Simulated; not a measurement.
FeMo3: geometry relaxation

System: FeMo3 (Pm-3m, 4 atoms in the cell).
Method: DFT, PBE, paw_fr, spin-orbit coupling.

The structure was made by swapping elements on the sites of another compound; it need not be a known phase. The run did not end well. Figures and captions count atoms from 1; the log counts them from 0 in places.

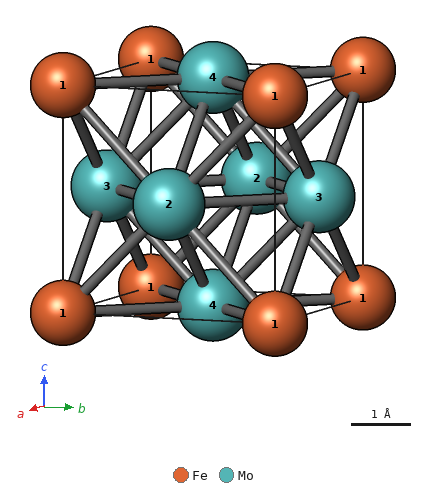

The starting structure (ball-and-stick view of the cell of the calculation, seen slightly off an axis; atoms are numbered from 1 in the order of the input). Near neighbours in the crystal (not all of them lie inside the picture): Fe has 12 Mo at 2.75 Å; Mo has 4 Fe at 2.75 Å and 8 Mo at 2.75 Å.

**Input file**
```yaml
crystal:
  lattice:
    - [3.8914654023, 0.0, 0.0]
    - [0.0, 3.8914654023, 0.0]
    - [0.0, 0.0, 3.8914654023]
  atoms:
    - { symbol: Fe, position: [0.0, 0.0, 0.0], spin: 1.88, spin_axis: [0, 0, 1] }
    - { symbol: Mo, position: [0.0, 0.5, 0.5] }
    - { symbol: Mo, position: [0.5, 0.0, 0.5] }
    - { symbol: Mo, position: [0.5, 0.5, 0.0] }
basis:
  ecutwfc: 420
  precision: f64
kpoints:
  mp_grid: { grid: [8, 8, 8] }
hamiltonian:
  xc: pbe
  pseudopotentials: { kind: paw_fr }
scf:
  occupations: { method: gaussian, width: 0.1 }
  eigensolver: { kind: davidson }
output:
  forces: true
  eigenvalues: true
  stress: true
magnetization:
  noncollinear: true
  spin_orbit: true
relax:
  adjacent_minimum: "off"
  f_tol: 0.01
  max_steps: 80
  cell: { stress_tol: 0.05 }
```

Launch command:
```bash
dft run input.yaml --threads 1 --pin off --max-ram 2560MiB --backend cpu --events-out ev --progress --plain --runs-dir out
```

**Log**
```
The last accepted step is kept in [file] (removed where the run ends without a failure and the disk answers)
Engine: dft, aarch64-unknown-linux-gnu
Pseudopotentials: kind: paw_fr
Pseudopotential: Fe, paw_fr, valence charge 16, recommended cutoff 420 eV (normal), Fe.paw#standard-fr
Pseudopotential: Mo, paw_fr, valence charge 14, recommended cutoff 420 eV (normal), Mo.paw#standard-fr
Functional definition: PBE
  parameter kappa = 0.804
  parameter beta = 0.06672455060314922
  exchange = pbe_x(kappa = kappa, mu = beta*pi^2/3)
  correlation = pbe_c(beta = beta)
Crystal: 4 atoms, lattice volume = 58.930 Å³
Basis set: ecut = 420 eV, 1189 PW (Γ), exchange–correlation on 54×54×54 points (8 copies of the dense FFT grid, shifted against one another)
Bands: 70, of which v1, the nominal top of the filled ones, is band 58 counted from 1 (57 counted from 0)
Symmetry: 8 space group operations + 8 with time reversal
Magnetic group: BNS 123.345 (UNI 1005), of the structure as read, at distance tolerance 3.9e-5 Å
k-points: 75 of 512 (time reversal used)
Projection manifold: j_resolved (fully-relativistic pseudo-atomic orbitals)
Non-local potential: Fe, projectors of the file, l = 0: 3, l = 1: 4, l = 2: 6, l = 3: 2
Non-local potential: Mo, projectors of the file, l = 0: 3, l = 1: 4, l = 2: 4, l = 3: 2
PAW form: soft (Blöchl's): semilocal exchange-correlation on the pseudo side does not see the compensation charge
PAW one-centre angular grid: Fe, 590 points (default); XC on 64 Gauss nodes
PAW one-centre angular grid: Mo, 590 points (default); XC on 64 Gauss nodes
Initial density: superposition of atomic densities (chi_scale 0.1, normalization cell)
Starting moments: Σ|m| = 1.88 μB on 1 of 4 sites
Initial wavefunctions: pseudopotential atomic-orbital guess
Functional: x = pbe(κ = 0.804, μ = 0.2195149727645171), c = pbe(β = 0.06672455060314922)
iter 1 solved again at ethr=8.85e-2 eV; its pass at ethr=1.00e-1 eV (dr2=5.13e1 eV) is discarded
SCF iter   1: F=—  HF=-19356.118179 eV  |F-HF|=—  |Δ(HF+E_count)|=         —  Δρ=2.39e-1  dr2=5.15e1  dr2_m=1.76e0  ethr=8.85e-2  |M|=6.73e-1 ∫|m|=7.96e-1 μB  |m|>n=0.0e0 m-floor=0.0e0 τ_xc=0.0e0 mc-row=0.0e0  β_m=0.30  ⟨swp⟩=2.1  Hψ=28834  notcnv=0
preconditioner: auto → Kerker (q_TF=auto, 2.721 Å⁻¹)  [metal: Δε(μ)=0.005 eV  Ē_g=4.553 eV  σ=0.100 eV  W_gap=0.03  n_scr=18 (ndim 8)  ℏωp=24.7 eV  f_vac=0.000  D(μ)=4.80/eV (n_scr^D=56)]
spin=Noncollinear: Kerker preconditioning applied to the charge; magnetization (m_x, m_y, m_z) channels mix plain (no charge-response kernel on spin).
SCF iter   2: F=—  HF=-19355.638396 eV  |F-HF|=—  |Δ(HF+E_count)|=   4.80e-1  Δρ=3.40e-1  dr2=6.30e1  dr2_m=2.87e-1  ethr=8.85e-2  |M|=1.06e0 ∫|m|=1.33e0 μB  |m|>n=0.0e0 m-floor=0.0e0 τ_xc=6.1e-5 mc-row=0.0e0  β_m=0.30  ⟨swp⟩=4.2  Hψ=11522  notcnv=0
iter 3 solved again at ethr=7.15e-3 eV; its pass at ethr=8.85e-2 eV (dr2=4.14e0 eV) is discarded
SCF iter   3: F=—  HF=-19352.216784 eV  |F-HF|=—  |Δ(HF+E_count)|=    3.42e0  Δρ=9.01e-2  dr2=8.38e0  dr2_m=1.43e-1  ethr=7.15e-3  |M|=9.36e-1 ∫|m|=1.12e0 μB  |m|>n=0.0e0 m-floor=0.0e0 τ_xc=1.6e-4 mc-row=0.0e0  β_m=0.30  ⟨swp⟩=4.9  Hψ=23126  notcnv=0
eigensolver tolerance schedule calibrated: the retry pair's looser diagonalisation under-reported the residual by θ = 0.51 (0.46/decade); ethr = c·dr2/N_el runs at the constant in force after the calibration composes with the one it found (an armed cap, an earlier calibration), c = 4.7e-3
SCF iter   4: F=—  HF=-19351.518504 eV  |F-HF|=—  |Δ(HF+E_count)|=   6.98e-1  Δρ=1.09e-1  dr2=9.33e0  dr2_m=1.18e-1  ethr=6.76e-4  |M|=1.36e0 ∫|m|=1.71e0 μB  |m|>n=0.0e0 m-floor=0.0e0 τ_xc=4.1e-5 mc-row=0.0e0  β_m=1.00  ⟨swp⟩=5.8  Hψ=18414  notcnv=0  defer=17
SCF iter   5: F=—  HF=-19351.109042 eV  |F-HF|=—  |Δ(HF+E_count)|=   4.09e-1  Δρ=2.41e-2  dr2=3.53e-1  dr2_m=6.10e-3  ethr=6.76e-4  |M|=1.31e0 ∫|m|=1.60e0 μB  |m|>n=0.0e0 m-floor=0.0e0 τ_xc=3.7e-4 mc-row=0.0e0  β_m=0.30  ⟨swp⟩=5.4  Hψ=16013  notcnv=0  defer=1
SCF iter   6: F=—  HF=-19351.240699 eV  |F-HF|=—  |Δ(HF+E_count)|=   1.32e-1  Δρ=6.02e-2  dr2=2.74e0  dr2_m=3.87e-2  ethr=2.85e-5  |M|=1.46e0 ∫|m|=1.88e0 μB  |m|>n=0.0e0 m-floor=0.0e0 τ_xc=1.3e-4 mc-row=0.0e0  β_m=1.00  ⟨swp⟩=5.9  Hψ=18708  notcnv=0  defer=3
SCF iter   7: F=—  HF=-19351.111104 eV  |F-HF|=—  |Δ(HF+E_count)|=   1.30e-1  Δρ=7.78e-3  dr2=3.46e-2  dr2_m=1.98e-3  ethr=2.85e-5  |M|=1.45e0 ∫|m|=1.80e0 μB  |m|>n=0.0e0 m-floor=0.0e0 τ_xc=1.9e-4 mc-row=0.0e0  β_m=0.30  ⟨swp⟩=5.7  Hψ=18101  notcnv=0
SCF iter   8: F=—  HF=-19351.128452 eV  |F-HF|=—  |Δ(HF+E_count)|=   1.73e-2  Δρ=4.13e-3  dr2=3.31e-3  dr2_m=2.31e-3  ethr=2.79e-6  |M|=1.49e0 ∫|m|=1.85e0 μB  |m|>n=0.0e0 m-floor=0.0e0 τ_xc=4.6e-4 mc-row=0.0e0  β_m=1.00  ⟨swp⟩=5.7  Hψ=12167  notcnv=0
SCF iter   9: F=—  HF=-19351.136910 eV  |F-HF|=—  |Δ(HF+E_count)|=   8.46e-3  Δρ=3.68e-3  dr2=2.19e-3  dr2_m=1.84e-3  ethr=2.67e-7  |M|=1.52e0 ∫|m|=1.88e0 μB  |m|>n=0.0e0 m-floor=0.0e0 τ_xc=7.1e-4 mc-row=0.0e0  β_m=1.00  ⟨swp⟩=5.8  Hψ=16828  notcnv=0
SCF iter  10: F=—  HF=-19351.142543 eV  |F-HF|=—  |Δ(HF+E_count)|=   5.63e-3  Δρ=4.47e-3  dr2=1.08e-3  dr2_m=2.71e-3  ethr=1.77e-7  |M|=1.56e0 ∫|m|=1.92e0 μB  |m|>n=0.0e0 m-floor=0.0e0 τ_xc=9.8e-4 mc-row=0.0e0  β_m=1.00  ⟨swp⟩=6.5  Hψ=14644  notcnv=0
SCF iter  11: F=—  HF=-19351.146419 eV  |F-HF|=—  |Δ(HF+E_count)|=   3.88e-3  Δρ=3.87e-3  dr2=2.80e-3  dr2_m=2.03e-3  ethr=8.68e-8  |M|=1.59e0 ∫|m|=1.96e0 μB  |m|>n=0.0e0 m-floor=0.0e0 τ_xc=1.3e-3 mc-row=0.0e0  β_m=1.00  ⟨swp⟩=6.0  Hψ=15307  notcnv=0
SCF iter  12: F=—  HF=-19351.149870 eV  |F-HF|=—  |Δ(HF+E_count)|=   3.45e-3  Δρ=2.79e-3  dr2=2.72e-5  dr2_m=1.06e-3  ethr=8.68e-8  |M|=1.61e0 ∫|m|=1.99e0 μB  |m|>n=0.0e0 m-floor=0.0e0 τ_xc=1.5e-3 mc-row=0.0e0  β_m=1.00  ⟨swp⟩=5.7  Hψ=16131  notcnv=0
SCF iter  13: F=—  HF=-19351.153163 eV  |F-HF|=—  |Δ(HF+E_count)|=   3.29e-3  Δρ=3.27e-3  dr2=2.10e-3  dr2_m=1.45e-3  ethr=2.19e-9  |M|=1.63e0 ∫|m|=2.03e0 μB  |m|>n=0.0e0 m-floor=0.0e0 τ_xc=1.7e-3 mc-row=0.0e0  β_m=1.00  ⟨swp⟩=7.0  Hψ=20374  notcnv=0
SCF iter  14: F=—  HF=-19351.155313 eV  |F-HF|=—  |Δ(HF+E_count)|=   2.15e-3  Δρ=2.55e-3  dr2=1.26e-3  dr2_m=8.80e-4  ethr=2.19e-9  |M|=1.65e0 ∫|m|=2.05e0 μB  |m|>n=0.0e0 m-floor=0.0e0 τ_xc=1.9e-3 mc-row=0.0e0  β_m=1.00  ⟨swp⟩=7.0  Hψ=19878  notcnv=0
SCF iter  15: F=—  HF=-19351.157298 eV  |F-HF|=—  |Δ(HF+E_count)|=   1.98e-3  Δρ=2.28e-3  dr2=1.02e-3  dr2_m=7.06e-4  ethr=2.19e-9  |M|=1.67e0 ∫|m|=2.08e0 μB  |m|>n=0.0e0 m-floor=0.0e0 τ_xc=2.1e-3 mc-row=0.0e0  β_m=0.30  ⟨swp⟩=6.9  Hψ=19590  notcnv=0
Mixer restart at iter 15: flushing history
spin-set hold released at iteration 15 (site moments' squared step at or under half its running peak, from the soft ceiling on): the magnetisation degrees of freedom join the quasi-Newton model from the next iteration; the mixer history was flushed
SCF iter  16: F=—  HF=-19351.159664 eV  |F-HF|=—  |Δ(HF+E_count)|=   2.37e-3  Δρ=2.77e-3  dr2=9.05e-4  dr2_m=1.04e-3  ethr=2.19e-9  |M|=1.68e0 ∫|m|=2.09e0 μB  |m|>n=0.0e0 m-floor=0.0e0 τ_xc=2.2e-3 mc-row=0.0e0  β_m=0.65  ⟨swp⟩=6.8  Hψ=19497  notcnv=0
SCF iter  17: F=—  HF=-19351.163444 eV  |F-HF|=—  |Δ(HF+E_count)|=   3.78e-3  Δρ=6.04e-3  dr2=2.61e-2  dr2_m=4.52e-3  ethr=2.19e-9  |M|=1.71e0 ∫|m|=2.14e0 μB  |m|>n=0.0e0 m-floor=0.0e0 τ_xc=2.5e-3 mc-row=0.0e0  β_m=0.33  ⟨swp⟩=8.3  Hψ=21279  notcnv=0  recentre
```

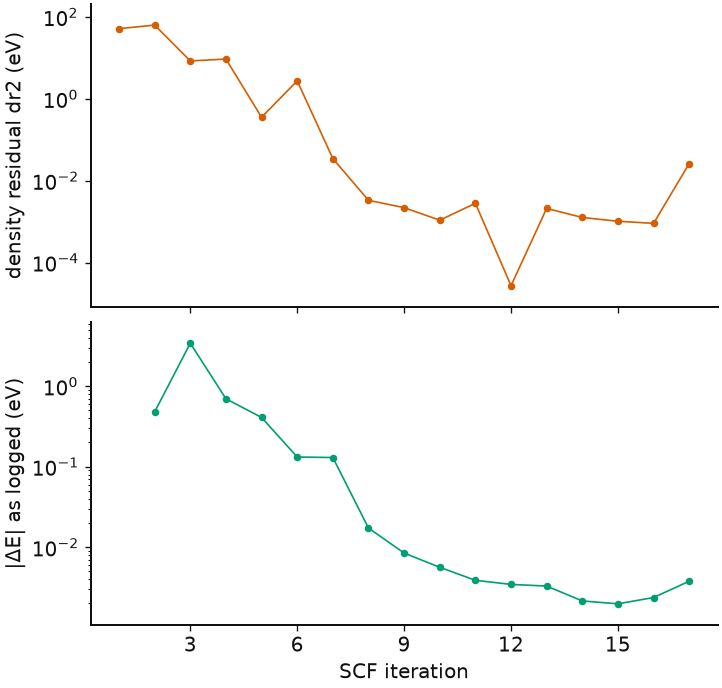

Convergence of the self-consistent field: density residual dr2 and size of the energy change against the SCF iteration. The run ended after 17 iterations.

**What the run reported**

```json
{"quantity": "outcome", "value": "stopped at the time limit"}
{"quantity": "space group (tolerance 0.01 Å)", "value": "Pm-3m (221)"}
{"quantity": "hardware", "value": "1 thread of Arm Neoverse V2, 112 GiB of memory available, shared host"}
{"quantity": "wall time", "value": "5.6 min"}
{"quantity": "peak memory", "value": "0.66 GiB"}
```

**Diagnosis**

The run was cut off by its time limit, so the output is incomplete.
